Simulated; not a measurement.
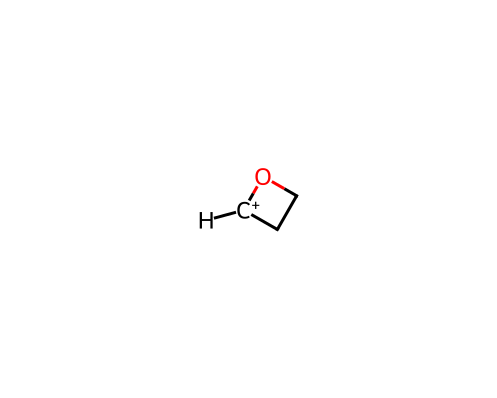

State: charge +1, singlet. The geometry was computed by an optimisation with PBE0-D4/def2-TZVP. No frequency run is at hand to confirm it as a minimum. Level of theory: RKS r2SCAN-D4/def2-TZVPP.

> Give the dispersion correction at this level.

−2.4 kJ/mol.

Time and hardware: the r2SCAN-D4/def2-TZVPP run behind this (9 atoms in its input) took 3.7 s (wall time) on 2 threads of Arm Neoverse V1. The host was shared, and the program was a development build.
